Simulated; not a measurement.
# Calculations on C$_{2}$H$_{8}$Mg

### Relaxation

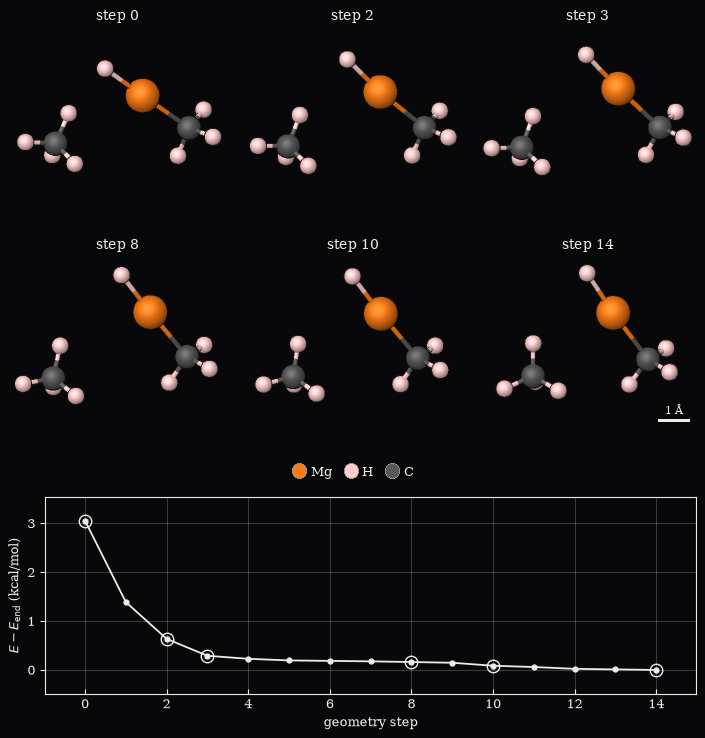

Frames of a relaxation of C$_{2}$H$_{8}$Mg, marked on the history of the run. Style: ball-and-stick. Shown at a tilt.

The run was meant to prepare an end point of a later path (reaction) calculation, from a guessed geometry; whether the relaxed structure still is that end point isn't judged here.

All numbers below come from an electronic-structure code, RKS B3LYP/def2-SVP. (no spin polarisation; force threshold 0.03 eV/Å; at most 50 steps)

Describe the path.

An H atom moves most after the best rigid fit: 0.90 Å. By element the largest moves are H 0.90 Å, C 0.40 Å, Mg 0.39 Å. Some distances before and after: H–Mg 1.716 → 1.703 Å, C–H 1.089 → 1.101 Å. Bond angles that change, for instance: H–Mg–C 179.2° → 176.5°. Over 14 geometry steps the energy falls by 3.06 kcal/mol. The largest force component goes from 0.51 to 0.016 eV/Å. The forces were under the threshold at step 6 (counted from 0), but the run went on from there. The run took 13 s on 2 threads of Intel(R) Xeon(R) 6975P-C (Granite Rapids), with other jobs on the host, peak memory 0.17 GiB. From step 0 to 2: an H atom moves most (0.39 Å), energy −2.42 kcal/mol. From step 2 to 3: an H atom moves most (0.20 Å), energy −0.35 kcal/mol. From step 3 to 8: an H atom moves most (0.34 Å), energy −0.13 kcal/mol. From step 8 to 10: H atoms move most (0.22 Å), energy −0.08 kcal/mol. From step 10 to 14: H atoms move most (0.26 Å), energy −0.09 kcal/mol.

### Relaxation

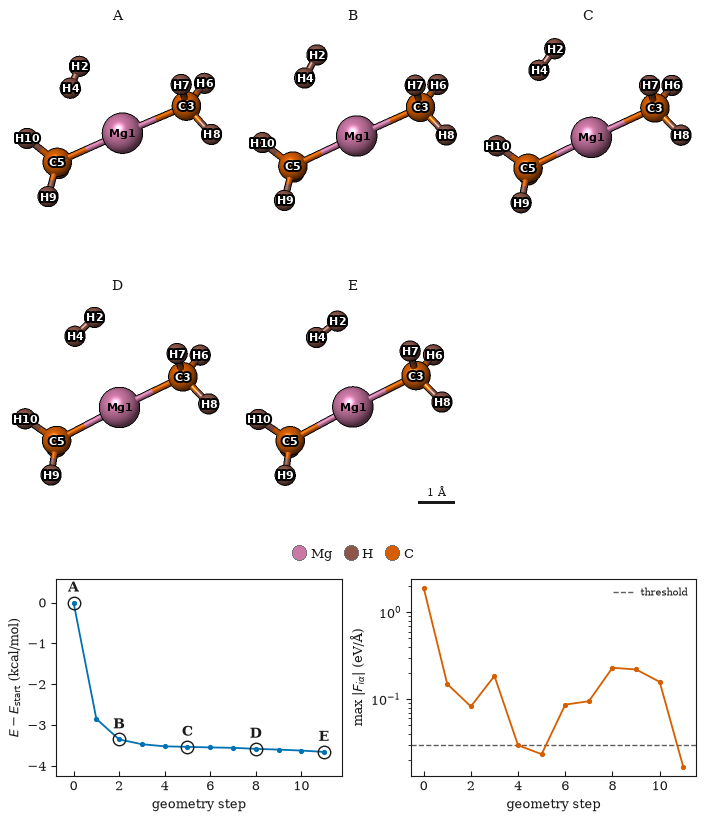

Frames of a relaxation of C2H8Mg, marked on the history of the run. Style: ball-and-stick. Shown at a tilt.

The run was meant to prepare an end point of a later path (reaction) calculation, from a guessed geometry; whether the relaxed structure still is that end point isn't judged here.

The calculation used RKS B3LYP/def2-SVP. Set-up: no spin polarisation; force threshold 0.03 eV/Å; at most 50 steps.

Question: Describe the path.

Answer: After 11 geometry steps the energy has fallen by 3.65 kcal/mol. Largest force component: 1.9 eV/Å at the start, 0.017 eV/Å at the end. The forces were under the threshold at step 4 (counted from 0), but the run went on from there. The atom that moves furthest after the best rigid fit is an H atom (0.81 Å). By element the largest moves are H 0.81 Å, C 0.26 Å, Mg 0.17 Å. Near-neighbour distances that change, for instance: H–Mg 2.653 → 2.915 Å, H–H 0.704 → 0.762 Å, C–Mg 2.155 → 2.104 Å. From step 0 to 2: an H atom moves most (0.37 Å), energy −3.35 kcal/mol. From step 2 to 5: an H atom moves most (0.27 Å), energy −0.18 kcal/mol. From step 5 to 8: an H atom moves most (0.31 Å), energy −0.05 kcal/mol. From step 8 to 11: an H atom moves most (0.34 Å), energy −0.08 kcal/mol.

Limits of the set-up: the start holds two separate molecules, 2.2 Å apart at their closest, whose relative position is a soft coordinate and is computed without a dispersion correction.

### Path

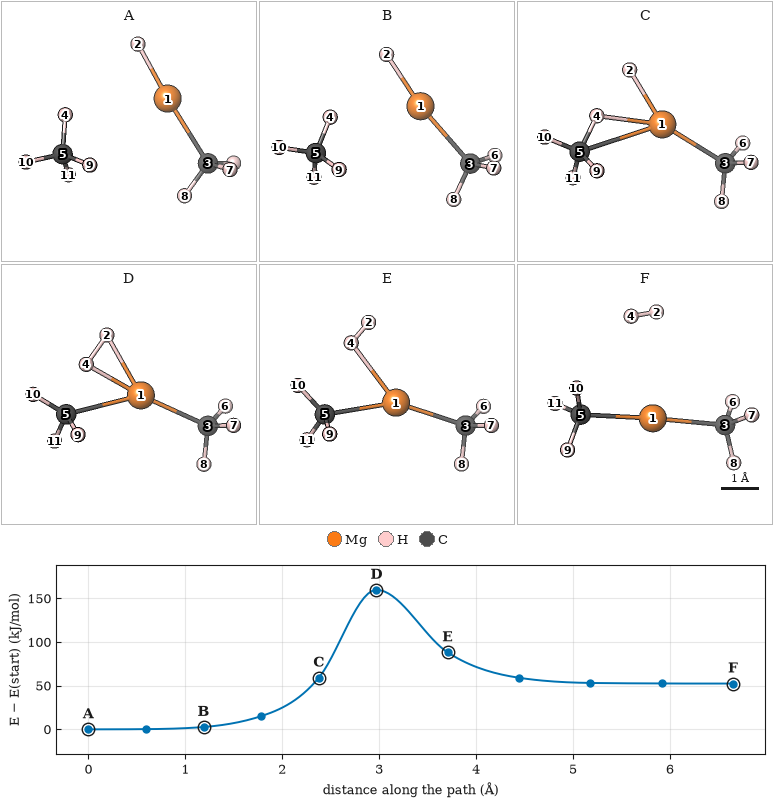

A search for the minimum-energy path of C2H8Mg, made up at the start of CH4Mg and CH$_{4}$ by the nudged elastic band. Images are numbered from 0 (start) to 10 (end). Frames A to F are images 0, 2, 4, 5, 6, 10. Style: ball-and-stick. Shown at a tilt.

Level of theory: RKS B3LYP/def2-SVP. Settings: 9 movable images; climbing image; force threshold 0.03 eV/Å; iteration limit 60; starting path through a guess of the saddle point.

Question: What happens along the path, and what is the barrier?

Answer: Forward barrier 159.9 kJ/mol, backward barrier 107.4 kJ/mol, with image 5 at the top; the reaction energy is +52.5 kJ/mol. Breaking: H4–C5 (1.10 → 1.53 at the top → 3.28 Å), Mg1–H2 (1.70 → 1.90 at the top → 3.04 Å). Forming: H2–H4 (2.97 → 1.04 at the top → 0.76 Å), Mg1–C5 (3.50 → 2.27 at the top → 2.10 Å). The band converged in 15 iterations, with a climbing image at the top.

Limits of the set-up: the start holds two separate molecules, 3.0 Å apart at their closest, whose relative position is a soft coordinate and is computed without a dispersion correction.
